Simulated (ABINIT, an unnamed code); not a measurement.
The system is CsH, space group P6_3/mmc.

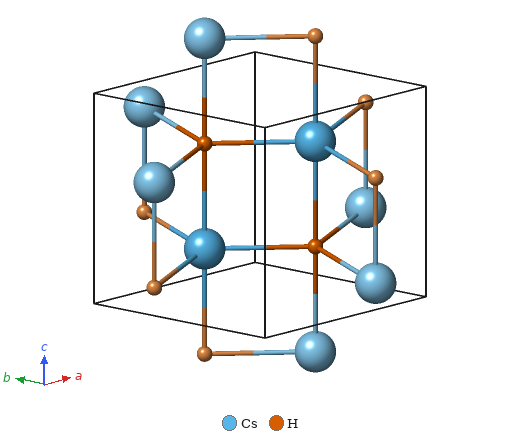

The structure (caesium blue, hydrogen orange). Some periodic images of atoms are drawn too.

Symmetry: P6_3/mmc, No. 194, hexagonal system. Conventional cell: a = 5.094 Å, b = 5.094 Å, c = 6.077 Å, α = 90.00°, β = 90.00°, γ = 120.00°. Nearest to Cs lie 5 H at 2.94 to 3.04 Å. Nearest to H lie 5 Cs at 2.94 to 3.04 Å. Farther neighbours are not listed.

```xyz
4
Lattice="5.0938 0.0000 0.0000 -2.5469 4.4114 0.0000 0.0000 0.0000 6.0766" Properties=species:S:1:pos:R:3 pbc="T T T"
Cs    0.0000    2.9409    1.5192
Cs    2.5469    1.4705    4.5575
H     2.5469    1.4705    1.5192
H     0.0000    2.9409    4.5575
```

Level of theory: DFT LDA, scalar-relativistic, plane waves, PseudoDojo norm-conserving pseudopotentials, in ABINIT 10.8.3. Run with cutoff 31 Ha, 6×6×4 k-mesh, nonlocal form spherical harmonics, fixed occupations, acoustic sum rule “1”, chneut 1.

The structure was built from a prototype and need not be the compound's stable phase.

Q: Give the static dielectric tensor (ions relaxed, fixed cell) at this level of theory.

With one main axis (hexagonal system), two principal values must be equal and the third, along that axis, is free. Polar modes add to the electronic screening, so the static value lies above ε∞ (3.00 on average), here by 2.80. The principal values of the static dielectric tensor (ions relaxed, fixed cell) are 5.12, 5.12 and 7.15.

Static dielectric tensor (ions relaxed, fixed cell):

```
5.12 0.00 0.00
0.00 5.12 0.00
0.00 0.00 7.15
```

Measured cost of this study's runs, whether or not they are used above (ABINIT, LDA, CsH, 4 atoms, k-mesh 6×6×4, cutoff 31 Ha), on shared hosts:

| run | hardware | wall time |
| --- | --- | --- |
| single point | 4 MPI ranks of Arm Neoverse V1 | 19 s |
| zone-centre linear response | 4 MPI ranks of Arm Neoverse V1 | 7.2 min |
| zone-centre analysis | 1 thread of Arm Neoverse V1 | 0.56 s |

Each time is that of one step. Some steps read the files of earlier runs, which need not all be listed here.

[Host names and launcher messages were left out of these logs when they were recorded.]

[Logs are printed without paths, hosts, clocks, repeated set-up lines and the standing remarks that a program may print on its own settings, such as how far it seeks lower states.]

[Hosts, paths, dates, database ids (printed as entryN), source tags and the programs' standing remarks are cut or masked in the printed files.]
